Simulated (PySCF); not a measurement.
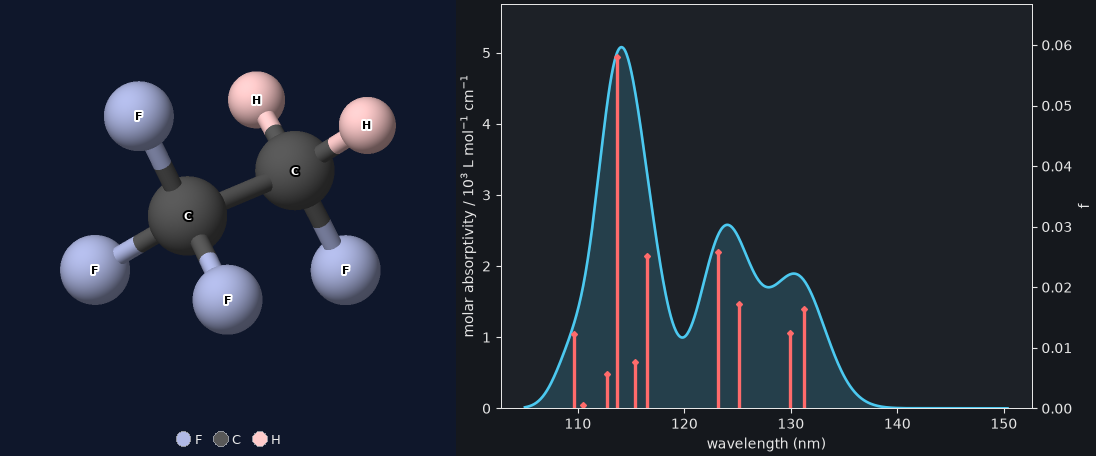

Computed absorption of C₂H₂F₄ (1,1,1,2-tetrafluoroethane), SMILES FCC(F)(F)F. Vertical TDDFT excitations, PBE0/def2-TZVPD in PySCF, at a PBE0-D3(BJ)/def2-SVP geometry (no frequency check), gas phase. Only the first 10 singlet excitations are included; each is broadened by a Gaussian of 1/e half-width 0.25 eV. Sticks give oscillator strengths (right axis).

> Which of the computed transitions is the brightest, and what character does the calculation give it?

S7 at 10.91 eV (114 nm), f = 0.058, mainly HOMO−1 → LUMO+3 (88 %).

> Does any vertical transition fall in the visible?

No singlet lies below 3.1 eV (beyond 400 nm), so at this level no vertical transition falls in the visible.

Caveats: states above the negative HOMO energy depend on the basis; core orbitals are frozen in the response.

The TDDFT PBE0/def2-TZVPD run behind this (8 atoms in its input) took 56 s of wall time on one thread of Arm Neoverse N1, with a peak memory of 0.82 GiB. The host was shared, so the time is rough.
